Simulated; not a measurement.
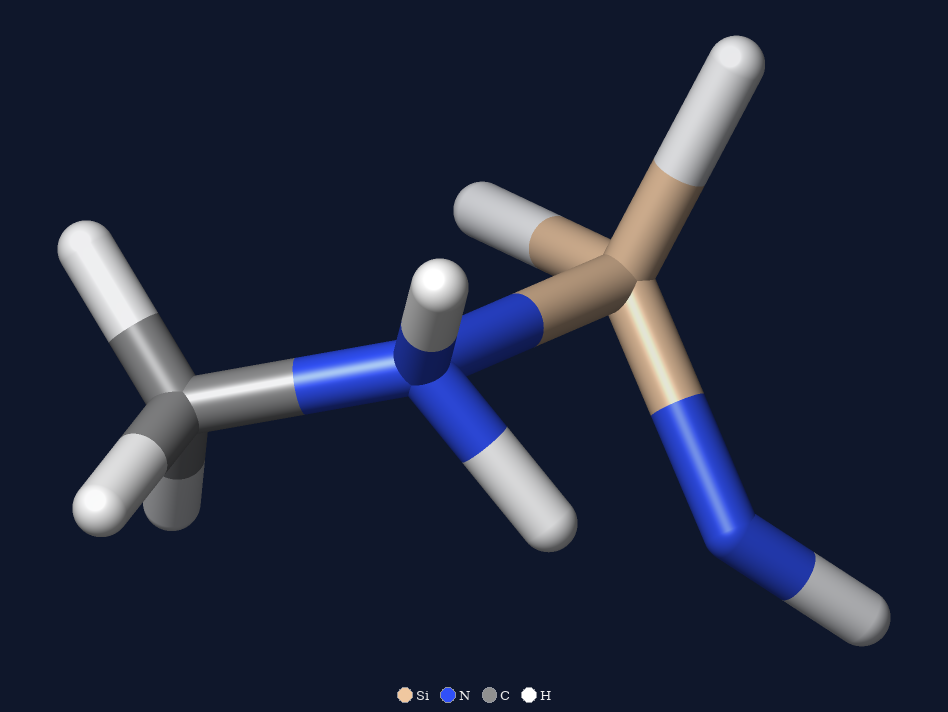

The computed structure is the end point of a PBE0-D4/def2-TZVP saddle-point search. Method: RKS PBE0-D4/def2-TZVPP.

Question: Give the HOMO energy (Kohn–Sham orbital) at this level.

Answer: −6.05 eV.

Question: Give the LUMO energy (Kohn–Sham orbital) at this level.

Answer: 0.34 eV.

The PBE0-D4/def2-TZVPP run behind this (12 atoms in its input) took 2.5 s (wall time) on 4 threads (processor not recorded). The program was a development build.
